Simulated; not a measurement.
# Offsets and T(E) for MgO/LiF, part 3 of 5

Is the second crystal in MgO/LiF a barrier for electrons, for holes, or both? The lead is MgO rock salt(001) and the layer set into it LiF rock salt(001), on a common net of side 2.878 Å (-4.2 % and +0.0 % against typed lattice constants near PBE's). Layer spacings come from each crystal relaxed along the normal on that net, and the joins take the mean spacing. The first steps treat the bulk crystals alone. LDA has lattice constants of its own, so the true strain differs.

LDA DFT, plane waves, PAW files (the session's first sound run).

So far, slowest decay in the lead, at its filling level (Å⁻¹): step 6 (transmission through the layer, stack MgO 9 / LiF 2 …) 0.351.

The structure was built from a prototype and need not be the compound's stable phase.

## Step 7: Transmission through the layer, stack MgO 9 / LiF 4, barrier thickness 7.73 Å

Level of this step: LDA DFT, plane waves, PAW files; ballistic transmission by layer matching, the first crystal as both leads.

System of this step: MgO (9) / LiF (4). The cell holds 26 atoms: 9 O, 9 Mg, 4 F and 4 Li. Its edges and angles: a = 2.878 Å, b = 2.878 Å, c = 26.676 Å, α = 86.9°, β = 86.9°, γ = 90.0°. Regions: 0: MgO, 18 atoms (9 O and 9 Mg); 1: LiF, 8 atoms (4 F and 4 Li). The structure's axis is c.

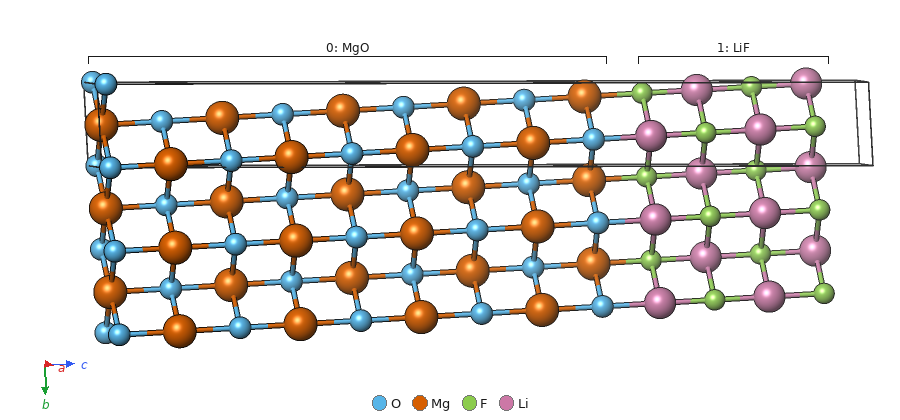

The cell of this step (oxygen blue, magnesium orange, fluorine green, lithium pink). 1×3×1 cells are drawn. Some periodic images of atoms are drawn too.

A thicker layer on the same net, with the same lead.

input.yaml

```yaml
crystal:
  lattice:
    - [2.878, 0.0, 0.0]
    - [0.0, 2.878, 0.0]
    - [1.439, 1.439, 26.5985483543]
  atoms:
    - { symbol: O, position: [0.0, 0.0, 0.0] }
    - { symbol: Mg, position: [0.5, 0.5, 0.0] }
    - { symbol: O, position: [0.4603856144, 0.4603856144, 0.0792287713] }
    - { symbol: Mg, position: [-0.0396143856, -0.0396143856, 0.0792287713] }
    - { symbol: O, position: [-0.0792287713, -0.0792287713, 0.1584575426] }
    - { symbol: Mg, position: [0.4207712287, 0.4207712287, 0.1584575426] }
    - { symbol: O, position: [0.3811568431, 0.3811568431, 0.2376863138] }
    - { symbol: Mg, position: [-0.1188431569, -0.1188431569, 0.2376863138] }
    - { symbol: O, position: [-0.1584575426, -0.1584575426, 0.3169150851] }
    - { symbol: Mg, position: [0.3415424574, 0.3415424574, 0.3169150851] }
    - { symbol: O, position: [0.3019280718, 0.3019280718, 0.3961438564] }
    - { symbol: Mg, position: [-0.1980719282, -0.1980719282, 0.3961438564] }
    - { symbol: O, position: [-0.2376863138, -0.2376863138, 0.4753726277] }
    - { symbol: Mg, position: [0.2623136862, 0.2623136862, 0.4753726277] }
    - { symbol: O, position: [0.2226993005, 0.2226993005, 0.5546013989] }
    - { symbol: Mg, position: [-0.2773006995, -0.2773006995, 0.5546013989] }
    - { symbol: O, position: [-0.3169150851, -0.3169150851, 0.6338301702] }
    - { symbol: Mg, position: [0.1830849149, 0.1830849149, 0.6338301702] }
    - { symbol: F, position: [0.1453439059, 0.1453439059, 0.7093121882] }
    - { symbol: Li, position: [-0.3546560941, -0.3546560941, 0.7093121882] }
    - { symbol: F, position: [-0.3905237264, -0.3905237264, 0.7810474528] }
    - { symbol: Li, position: [0.1094762736, 0.1094762736, 0.7810474528] }
    - { symbol: F, position: [0.0736086413, 0.0736086413, 0.8527827174] }
    - { symbol: Li, position: [-0.4263913587, -0.4263913587, 0.8527827174] }
    - { symbol: F, position: [-0.462258991, -0.462258991, 0.924517982] }
    - { symbol: Li, position: [0.037741009, 0.037741009, 0.924517982] }
kpoints:
  mp_grid: { grid: [8, 8, 1] }
scf:
  occupations: { method: fixed }
  max_iter: 120
hamiltonian:
  xc: lda
output:
  eigenvalues: true
  transmission:
    leads: [[8, 10]]
    kpoints: [[0.0, 0.0]]
    e_range: [-1.5, 7.3]
    de: 0.11
  write_potential: true
  write_density: true
  volumetric_format: npy
  elf: true
```

On the command line:

```sh
dft run input.yaml --threads 4 --pin off --max-ram 10240MiB --backend cpu --events-out ev --progress --plain --runs-dir out
```

Numbers of over 12 decimals in the logs are rounded to 6 here.

Log:

```text
[...]
Crystal: 26 atoms, lattice volume = 220.313 Å³
Basis set: ecut = 420 eV, 4277 PW (Γ)
Bands: 118, of which v1, the nominal top of the filled ones, is band 92 counted from 1 (91 counted from 0)
Symmetry: 4 space group operations
k-points: 21 of 64
[...]
SCF iter   1: F=—  HF=-26135.179457 eV  |F-HF|=—  |Δ(HF+E_count)|=         —  Δρ=2.00e-2  dr2=6.82e-1  ethr=1.77e-3  ⟨swp⟩=5.0  Hψ=8417  notcnv=0  defer=481
[...]
SCF iter   9: F=-26134.911160 eV  HF=-26134.911160 eV  |F-HF|=3.90e-9  |Δ(HF+E_count)|=   4.05e-8  Δρ=1.89e-6  dr2=5.67e-9  ethr=5.43e-11  ⟨swp⟩=2.0  Hψ=4582  notcnv=0
SCF 1 converged in 9 iterations: F = -26134.911160 eV  dr2 = 5.67e-9
[...]
transmission: 8 of 44 steps passed
transmission: 12 of 44 steps passed
[...]
transmission: 44 of 44 steps passed
SCF converged after 9 iterations
Free energy (F): -26134.911160 eV
[...]
Internal energy: -26134.911160 eV  (E = F + TS)
E sigma→0 (E₀):  -26134.911160 eV
Fermi energy:    7.393775 eV
[...]
--- Band table (eV; the first three rows and the last of 21) ---
  k-point 0: bands = [... 88 lower, 7.2932, 7.3185, 7.3938, 7.3938, 12.8057, 13.1756, 13.2818, 14.1953, ... 22 higher]
  k-point 1: bands = [... 88 lower, 7.2178, 7.2539, 7.3243, 7.3458, 13.3158, 13.6163, 13.6919, 14.4302, ... 22 higher]
  k-point 2: bands = [... 88 lower, 7.0063, 7.0340, 7.1404, 7.2081, 14.0255, 14.4231, 14.7577, 14.9377, ... 22 higher]
  k-point 20: bands = [... 88 lower, 5.9538, 6.0080, 6.1412, 6.1514, 16.4652, 16.4653, 16.8592, 16.8598, ... 22 higher]
--- Transmission ---
  basis      : 69 plane waves across, 44 finite elements along
  points     : 1, as listed
[...]
channels       : 0.000000e0 a spin
[...]
slowest decay  : 0.3507 /Å at (0.0000, 0.0000)
  junction   : crystal 0 to crystal 0, 8.79 to 33.28 Å
    transmission   : 0.000000e0 a spin
[...]
```

It took 13 s on 4 threads of Arm Neoverse V1, shared host; peak memory 0.99 GiB; 49 s of CPU time.

This step gave:

```yaml
free_energy: -26134.9112 eV
fermi_energy: 7.394 eV
gap_on_the_k_mesh: 5.412 eV
```

One spin. The transmission, mean over the listed wavevectors by energy, zero at the highest filled level on the SCF mesh:

```
energy (eV)  transmission, mean over the listed wavevectors
      -0.95                                          7.3e-8
       0.04                                          9.4e-9
       1.03                                               0
       2.02                                               0
       3.01                                               0
       4.00                                               0
       4.99                                               0
       5.98                                           0.919
       6.31                                           0.999
       6.97                                           0.888
```

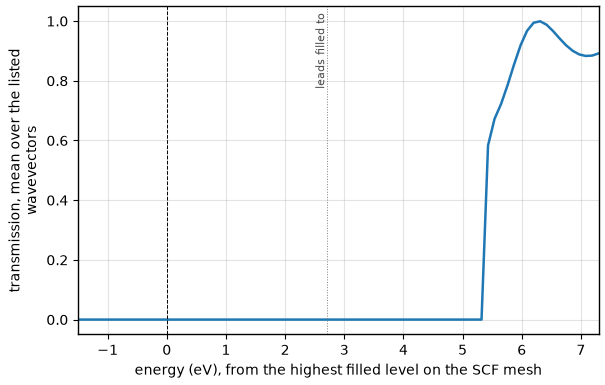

Transmission, mean over the listed wavevectors against energy.

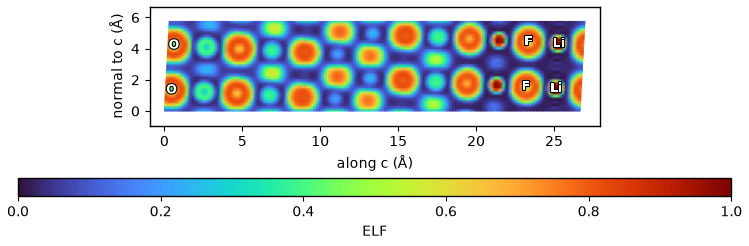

ELF in the ca plane at fractional y = 0.038, with atoms of O and F and Li within 0.2 Å of it. It is the smooth field of the valence electrons, not physical close to the nuclei. The map starts off the cell's origin, so that atoms lie inside it.

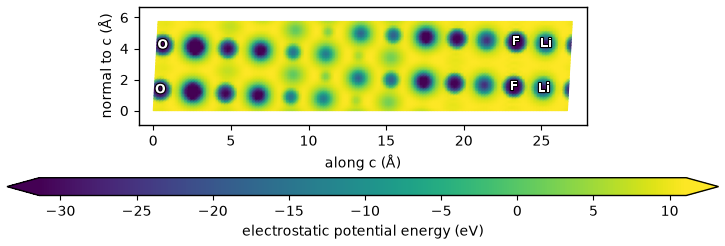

Electrostatic potential energy in the ca plane at fractional y = 0.038, with atoms of O and F and Li within 0.2 Å of it. With pseudopotentials it is smooth inside the atoms' cores, unlike the true potential. The map starts off the cell's origin, so that atoms lie inside it.

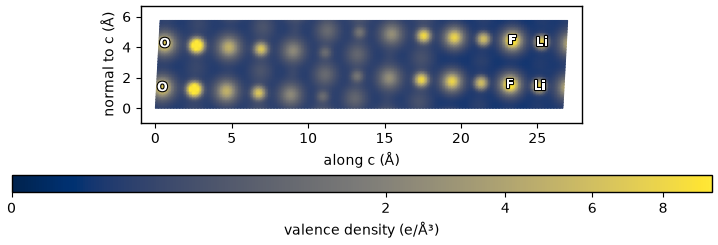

Valence density in the ca plane at fractional y = 0.038, with atoms of O and F and Li within 0.2 Å of it. It is the smooth field of the valence electrons, not physical close to the nuclei. The map starts off the cell's origin, so that atoms lie inside it. The colour scale is stretched toward low values.

At the listed wavevectors the lead's channels close after +0.04 eV and open again at +5.43 eV (grid energies). At +5.63 eV, 0.2 eV over the upper of these grid energies, the mean transmission is 0.71, and at -0.16 eV it is 3.3e-8.

## Step 8: T(E) of the stack, stack MgO 9 / LiF 6, barrier thickness 11.55 Å

System of this step: MgO (9) / LiF (6). The cell holds 30 atoms: 9 O, 9 Mg, 6 F and 6 Li. Its edges and angles: a = 2.878 Å, b = 2.878 Å, c = 30.483 Å, α = 87.3°, β = 87.3°, γ = 90.0°. Regions: 0: MgO, 18 atoms (9 O and 9 Mg); 1: LiF, 12 atoms (6 F and 6 Li). The structure's axis is c.

A thicker layer on the same net, with the same lead.

input.yaml

```yaml
crystal:
  lattice:
    - [2.878, 0.0, 0.0]
    - [0.0, 2.878, 0.0]
    - [1.439, 1.439, 30.4146561641]
  atoms:
    - { symbol: O, position: [0.0, 0.0, 0.0] }
    - { symbol: Mg, position: [0.5, 0.5, 0.0] }
    - { symbol: O, position: [0.4653560065, 0.4653560065, 0.0692879871] }
    - { symbol: Mg, position: [-0.0346439935, -0.0346439935, 0.0692879871] }
    - { symbol: O, position: [-0.0692879871, -0.0692879871, 0.1385759742] }
    - { symbol: Mg, position: [0.4307120129, 0.4307120129, 0.1385759742] }
    - { symbol: O, position: [0.3960680194, 0.3960680194, 0.2078639613] }
    - { symbol: Mg, position: [-0.1039319806, -0.1039319806, 0.2078639613] }
    - { symbol: O, position: [-0.1385759742, -0.1385759742, 0.2771519484] }
    - { symbol: Mg, position: [0.3614240258, 0.3614240258, 0.2771519484] }
    - { symbol: O, position: [0.3267800323, 0.3267800323, 0.3464399355] }
    - { symbol: Mg, position: [-0.1732199677, -0.1732199677, 0.3464399355] }
    - { symbol: O, position: [-0.2078639613, -0.2078639613, 0.4157279226] }
    - { symbol: Mg, position: [0.2921360387, 0.2921360387, 0.4157279226] }
    - { symbol: O, position: [0.2574920452, 0.2574920452, 0.4850159097] }
    - { symbol: Mg, position: [-0.2425079548, -0.2425079548, 0.4850159097] }
    - { symbol: O, position: [-0.2771519484, -0.2771519484, 0.5543038968] }
    - { symbol: Mg, position: [0.2228480516, 0.2228480516, 0.5543038968] }
    - { symbol: F, position: [0.1898423833, 0.1898423833, 0.6203152333] }
    - { symbol: Li, position: [-0.3101576167, -0.3101576167, 0.6203152333] }
    - { symbol: F, position: [-0.3415249597, -0.3415249597, 0.6830499194] }
    - { symbol: Li, position: [0.1584750403, 0.1584750403, 0.6830499194] }
    - { symbol: F, position: [0.1271076973, 0.1271076973, 0.7457846054] }
    - { symbol: Li, position: [-0.3728923027, -0.3728923027, 0.7457846054] }
    - { symbol: F, position: [-0.4042596457, -0.4042596457, 0.8085192914] }
    - { symbol: Li, position: [0.0957403543, 0.0957403543, 0.8085192914] }
    - { symbol: F, position: [0.0643730113, 0.0643730113, 0.8712539774] }
    - { symbol: Li, position: [-0.4356269887, -0.4356269887, 0.8712539774] }
    - { symbol: F, position: [-0.4669943317, -0.4669943317, 0.9339886634] }
    - { symbol: Li, position: [0.0330056683, 0.0330056683, 0.9339886634] }
kpoints:
  mp_grid: { grid: [8, 8, 1] }
scf:
  occupations: { method: fixed }
  max_iter: 120
hamiltonian:
  xc: lda
output:
  eigenvalues: true
  transmission:
    leads: [[8, 10]]
    kpoints: [[0.0, 0.0]]
    e_range: [-1.5, 7.3]
    de: 0.11
  write_potential: true
  write_density: true
  volumetric_format: npy
```

Log:

```text
[...]
Crystal: 30 atoms, lattice volume = 251.921 Å³
Basis set: ecut = 420 eV, 4921 PW (Γ)
Bands: 132, of which v1, the nominal top of the filled ones, is band 102 counted from 1 (101 counted from 0)
Symmetry: 4 space group operations
k-points: 21 of 64
[...]
k-point 20: bands = [... 98 lower, 5.5856, 5.6396, 5.7730, 5.7831, 16.0970, 16.0970, 16.4912, 16.4912, ... 26 higher]
--- Transmission ---
  basis      : 69 plane waves across, 49 finite elements along
  points     : 1, as listed
[...]
channels       : 0.000000e0 a spin
[...]
slowest decay  : 0.3506 /Å at (0.0000, 0.0000)
  junction   : crystal 0 to crystal 0, 8.79 to 37.09 Å
    transmission   : 0.000000e0 a spin
[...]
[key lines of the parts left out:]
SCF converged after 9 iterations
Free energy (F): -28132.257496 eV
Fermi energy:    7.025408 eV
```

The job ended after 16 s (4 threads; peak memory 1.2 GiB; 64 s of CPU time).

One spin. Transmission, mean over the listed wavevectors against energy, zero at the highest filled level on the SCF mesh:

```
energy (eV)  transmission, mean over the listed wavevectors
     -1.500                                         2.8e-10
     -0.950                                         1.6e-10
     -0.510                                         4.8e-11
      0.040                                         2.3e-13
      0.480                                               0
      1.030                                               0
      1.470                                               0
      2.020                                               0
      2.460                                               0
      3.010                                               0
      3.450                                               0
      4.000                                               0
      4.550                                               0
      4.990                                               0
      5.540                                           0.472
      5.870                                           1.000
      5.980                                           0.955
      6.530                                           0.949
      6.750                                           1.000
      6.970                                           0.966
```

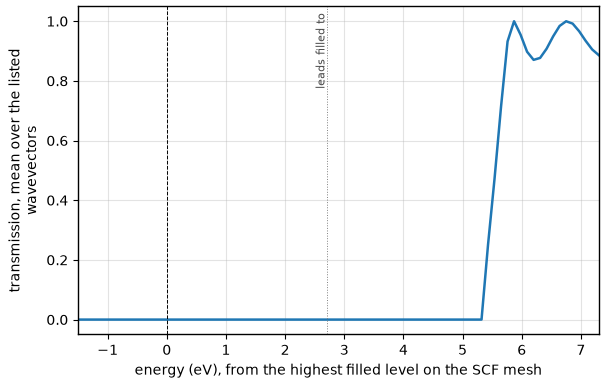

Transmission, mean over the listed wavevectors, plotted against energy.

At the listed wavevectors the lead's channels close after +0.04 eV and open again at +5.43 eV (grid energies). At +5.63 eV, 0.2 eV over the upper of these grid energies, the mean transmission is 0.67, and at -0.16 eV it is 6.6e-12.

## Step 9: T(E) of the stack, stack MgO 9 / LiF 8, barrier thickness 15.36 Å

System of this step: MgO (9) / LiF (8). The cell holds 34 atoms: 9 O, 9 Mg, 8 F and 8 Li. Its edges and angles: a = 2.878 Å, b = 2.878 Å, c = 34.291 Å, α = 87.6°, β = 87.6°, γ = 90.0°. Regions: 0: MgO, 18 atoms (9 O and 9 Mg); 1: LiF, 16 atoms (8 F and 8 Li). The structure's axis is c.

A thicker layer on the same net, with the same lead.

input.yaml

```yaml
crystal:
  lattice:
    - [2.878, 0.0, 0.0]
    - [0.0, 2.878, 0.0]
    - [1.439, 1.439, 34.2307639739]
  atoms:
    - { symbol: O, position: [0.0, 0.0, 0.0] }
    - { symbol: Mg, position: [0.5, 0.5, 0.0] }
    - { symbol: O, position: [0.4692181818, 0.4692181818, 0.0615636363] }
    - { symbol: Mg, position: [-0.0307818182, -0.0307818182, 0.0615636363] }
    - { symbol: O, position: [-0.0615636363, -0.0615636363, 0.1231272726] }
    - { symbol: Mg, position: [0.4384363637, 0.4384363637, 0.1231272726] }
    - { symbol: O, position: [0.4076545455, 0.4076545455, 0.1846909089] }
    - { symbol: Mg, position: [-0.0923454545, -0.0923454545, 0.1846909089] }
    - { symbol: O, position: [-0.1231272726, -0.1231272726, 0.2462545452] }
    - { symbol: Mg, position: [0.3768727274, 0.3768727274, 0.2462545452] }
    - { symbol: O, position: [0.3460909092, 0.3460909092, 0.3078181815] }
    - { symbol: Mg, position: [-0.1539090908, -0.1539090908, 0.3078181815] }
    - { symbol: O, position: [-0.1846909089, -0.1846909089, 0.3693818179] }
    - { symbol: Mg, position: [0.3153090911, 0.3153090911, 0.3693818179] }
    - { symbol: O, position: [0.2845272729, 0.2845272729, 0.4309454542] }
    - { symbol: Mg, position: [-0.2154727271, -0.2154727271, 0.4309454542] }
    - { symbol: O, position: [-0.2462545452, -0.2462545452, 0.4925090905] }
    - { symbol: Mg, position: [0.2537454548, 0.2537454548, 0.4925090905] }
    - { symbol: F, position: [0.2244193184, 0.2244193184, 0.5511613632] }
    - { symbol: Li, position: [-0.2755806816, -0.2755806816, 0.5511613632] }
    - { symbol: F, position: [-0.3034511362, -0.3034511362, 0.6069022724] }
    - { symbol: Li, position: [0.1965488638, 0.1965488638, 0.6069022724] }
    - { symbol: F, position: [0.1686784092, 0.1686784092, 0.6626431815] }
    - { symbol: Li, position: [-0.3313215908, -0.3313215908, 0.6626431815] }
    - { symbol: F, position: [-0.3591920453, -0.3591920453, 0.7183840907] }
    - { symbol: Li, position: [0.1408079547, 0.1408079547, 0.7183840907] }
    - { symbol: F, position: [0.1129375001, 0.1129375001, 0.7741249998] }
    - { symbol: Li, position: [-0.3870624999, -0.3870624999, 0.7741249998] }
    - { symbol: F, position: [-0.4149329545, -0.4149329545, 0.829865909] }
    - { symbol: Li, position: [0.0850670455, 0.0850670455, 0.829865909] }
    - { symbol: F, position: [0.0571965909, 0.0571965909, 0.8856068181] }
    - { symbol: Li, position: [-0.4428034091, -0.4428034091, 0.8856068181] }
    - { symbol: F, position: [-0.4706738636, -0.4706738636, 0.9413477273] }
    - { symbol: Li, position: [0.0293261364, 0.0293261364, 0.9413477273] }
kpoints:
  mp_grid: { grid: [8, 8, 1] }
scf:
  occupations: { method: fixed }
  max_iter: 120
hamiltonian:
  xc: lda
output:
  eigenvalues: true
  dos: { projected: true, e_range: [-5, 7], de: 0.05 }
  transmission:
    leads: [[8, 10]]
    kpoints: [[0.0, 0.0]]
    e_range: [-1.5, 7.3]
    de: 0.11
  write_potential: true
  write_density: true
  volumetric_format: npy
checkpoint:
  write: b8.run
  compress: false
  write_wavefunctions: false
```

Log:

```text
[...]
Crystal: 34 atoms, lattice volume = 283.529 Å³
Basis set: ecut = 420 eV, 5543 PW (Γ)
Bands: 146, of which v1, the nominal top of the filled ones, is band 112 counted from 1 (111 counted from 0)
Symmetry: 4 space group operations
k-points: 21 of 64
[...]
k-point 20: bands = [... 108 lower, 5.2994, 5.3533, 5.4867, 5.4968, 15.8108, 15.8108, 16.2051, 16.2051, ... 30 higher]
--- Transmission ---
  basis      : 69 plane waves across, 56 finite elements along
  points     : 1, as listed
[...]
channels       : 0.000000e0 a spin
[...]
slowest decay  : 0.3507 /Å at (0.0000, 0.0000)
  junction   : crystal 0 to crystal 0, 8.79 to 40.91 Å
    transmission   : 0.000000e0 a spin
[...]
[key lines of the parts left out:]
SCF converged after 9 iterations
Free energy (F): -30129.604127 eV
Fermi energy:    6.739339 eV
```

Wall time 23 s (4 threads); peak memory 1.4 GiB.

One spin. Table of transmission, mean over the listed wavevectors by energy, zero at the highest filled level on the SCF mesh:

```
energy (eV)  transmission, mean over the listed wavevectors
     -1.500                                         2.4e-13
     -0.950                                         3.3e-14
     -0.510                                               0
      0.040                                               0
      0.480                                               0
      1.030                                               0
      1.470                                               0
      2.020                                               0
      2.460                                               0
      3.010                                               0
      3.450                                               0
      4.000                                               0
      4.550                                               0
      4.990                                               0
      5.540                                           0.366
      5.760                                           0.960
      5.980                                           0.854
      6.200                                           0.996
      6.530                                           0.889
      6.970                                           0.991
      7.080                                           0.999
```

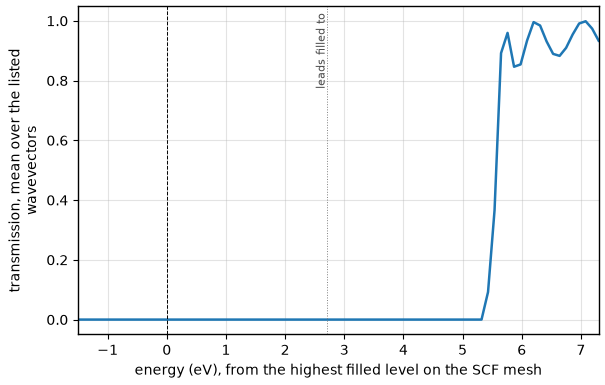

Transmission, mean over the listed wavevectors against energy.

At the listed wavevectors the lead's channels close after +0.04 eV and open again at +5.43 eV (grid energies). At +5.63 eV, 0.2 eV over the upper of these grid energies, the mean transmission is 0.80, and at -0.16 eV it is 3.0e-16.

## Step 10: Side by side

Times are for 4 threads of Arm Neoverse V1, shared host. The series side by side:

```
no.  barrier thickness (Å)  potential step in the lower lead (meV)   time  memory (GiB)
  1                   3.92                                       0  9.8 s          0.79
  2                   7.73                                       0   13 s          0.99
  3                  11.55                                       0   16 s           1.2
  4                  15.36                                       0   23 s           1.4
```

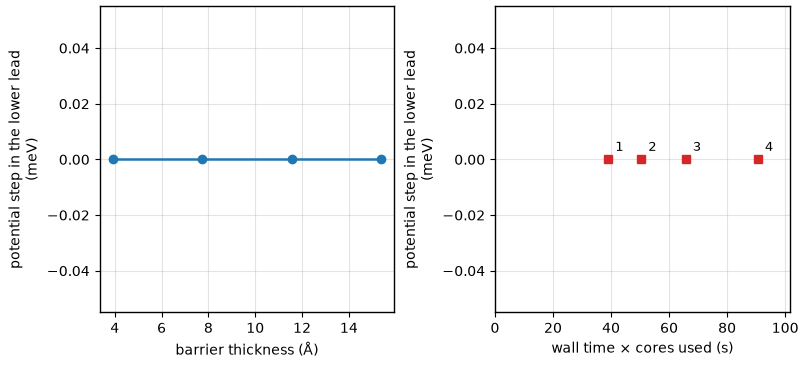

The series as plots; the last panel sets the first result against cost, with the runs numbered as in the table.

The runs together. Table of transmission, mean over the listed wavevectors by energy, zero at the highest filled level on the SCF mesh:

```
energy (eV)     3.92    7.73    11.55    15.36
     -1.500  0.00391  2.2e-7  2.8e-10  2.4e-13
     -0.950  0.00343  7.3e-8  1.6e-10  3.3e-14
     -0.510  0.00265  5.0e-8  4.8e-11        0
      0.040   2.7e-4  9.4e-9  2.3e-13        0
      0.480        0       0        0        0
      1.030        0       0        0        0
      1.470        0       0        0        0
      2.020        0       0        0        0
      2.460        0       0        0        0
      3.010        0       0        0        0
      3.450        0       0        0        0
      4.000        0       0        0        0
      4.550        0       0        0        0
      4.990        0       0        0        0
      5.430    0.953   0.583    0.251   0.0922
      5.540    0.931   0.672    0.472    0.366
      5.870    0.883   0.855    1.000    0.846
      5.980    0.876   0.919    0.955    0.854
      6.310    0.874   0.999    0.877    0.984
      6.530    0.883   0.966    0.949    0.889
      6.970    0.916   0.888    0.966    0.991
      7.080    0.925   0.883    0.934    0.999
```

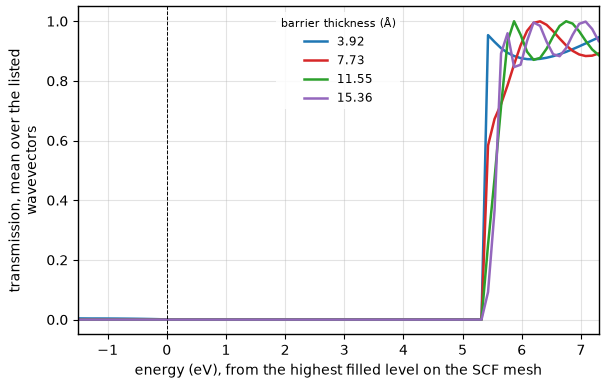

Transmission, mean over the listed wavevectors, plotted against energy.

(Continued in part 4 of 5.)

[Logs are printed without paths, hosts, clocks, repeated set-up lines and the standing remarks that a program may print on its own settings, such as how far it seeks lower states.]

[Hosts, paths, dates, database ids (printed as entryN), source tags and the programs' standing remarks are cut or masked in the printed files.]
